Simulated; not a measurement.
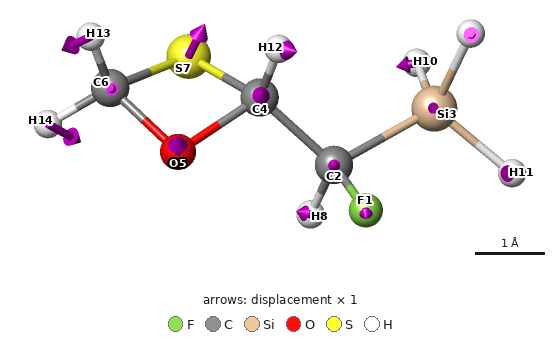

This is a relaxation of C$_{3}$H$_{7}$FOSSi. The starting structure is drawn; purple arrows show the displacements, at their true length. The two geometries are superimposed by the best rigid fit.

A ball-and-stick model, seen at a tilt.

The run prepares the start of a later molecular dynamics calculation, from a guessed geometry.

These are results of an electronic-structure code, RKS PBE-D4/STO-3G, not measurements.

The input:
```yaml
crystal:
  periodic: [false, false, false]
  atoms:
    - { symbol: F, position_ang: [-0.6738, -1.5381, 1.3629] }
    - { symbol: C, position_ang: [-0.002, -1.0124, 0.2904] }
    - { symbol: Si, position_ang: [1.7632, -1.3178, 0.6619] }
    - { symbol: C, position_ang: [-0.3047, 0.4668, 0.115] }
    - { symbol: O, position_ang: [-1.7692, 0.5938, -0.2708] }
    - { symbol: C, position_ang: [-1.6005, 1.7768, -1.0878] }
    - { symbol: S, position_ang: [0.087, 1.199, -1.4693] }
    - { symbol: H, position_ang: [-0.26, -1.5839, -0.5873] }
    - { symbol: H, position_ang: [2.2369, -0.492, 1.887] }
    - { symbol: H, position_ang: [2.6691, -0.9484, -0.4473] }
    - { symbol: H, position_ang: [2.0409, -2.7535, 0.9983] }
    - { symbol: H, position_ang: [-0.1321, 1.0815, 1.0141] }
    - { symbol: H, position_ang: [-1.7358, 2.7191, -0.535] }
    - { symbol: H, position_ang: [-2.3317, 1.7801, -1.9032] }
basis:
  gaussian: { orbitals: STO-3G }
hamiltonian:
  xc: pbe
  dispersion: d4
relax:
  f_tol: 0.02
  max_steps: 40
scf:
  lower_state_search: "off"
```

Launched with:
```bash
dft run input.yaml --threads 1 --pin off --max-ram 2048MiB --backend cpu --events-out ev --progress --plain --runs-dir out
```

**Describe the change and its energy.**

Over 11 geometry steps the energy falls by 27.0 kcal/mol. The largest force component goes from 4.4 to 0.012 eV/Å. The largest move after the best rigid fit is that of H14, 0.78 Å. By element the largest moves are H 0.78 Å, S 0.64 Å, O 0.43 Å, C 0.33 Å, F 0.19 Å, Si 0.14 Å. Near-neighbour distances that change, for instance: C2–Si3 1.830 → 1.933 Å, Si3–H9 1.552 → 1.455 Å, C2–C4 1.520 → 1.597 Å, C4–S7 1.789 → 1.854 Å. Among the angles between lasting bonds that change: F1–C2–Si3 104.5° → 112.8°, O5–C4–S7 87.2° → 95.2°, O5–C6–S7 88.1° → 95.9°. Among other motions, torsion angles change about C4–O5 by about 30°, O5–C6 by about 30°, C6–S7 by about 25°.

Limits of the set-up: STO-3G is a minimal basis, so the numbers are rough.

Timing: the PBE-D4/STO-3G relaxation behind this (14 atoms in its input) took 45 s on one thread of Arm Neoverse V1, with a peak memory of 0.16 GiB. The host was shared with other jobs. The program was a development build.
